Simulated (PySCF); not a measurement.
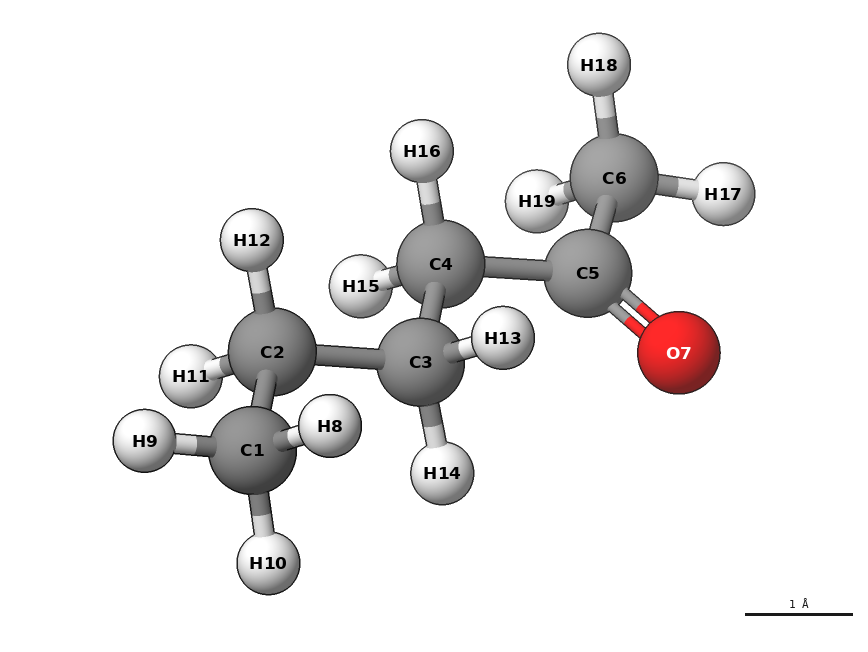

The atoms are numbered. The geometry was computed by an optimisation with PBE0-D3(BJ)/def2-SVP. No frequency run is at hand to confirm it as a minimum.

Describe the coordination of atom 3.

C3 has 4 neighbours (C2 at 1.52, C4 at 1.52, H13 at 1.10, H14 at 1.10 Å); the arrangement is tetrahedral.

How are the neighbours of atom 4 arranged?

C4 has 4 neighbours (C3 at 1.52, C5 at 1.51, H15 at 1.11, H16 at 1.11 Å); the arrangement is tetrahedral.

How are the neighbours of atom 2 arranged?

C2 has 4 neighbours (C1 at 1.52, C3 at 1.52, H11 at 1.10, H12 at 1.10 Å); the arrangement is tetrahedral.

Describe the coordination of atom 6.

C6 has 4 neighbours (C5 at 1.51, H17 at 1.10, H18 at 1.10, H19 at 1.10 Å); the arrangement is tetrahedral.

What is the dihedral angle C1–C2–C3–C4?

180° in size, that is anti.

Cost: the PBE0-D3(BJ)/def2-SVP geometry optimisation behind this (19 atoms in its input) took 79 s (wall time) on one thread (processor not recorded).
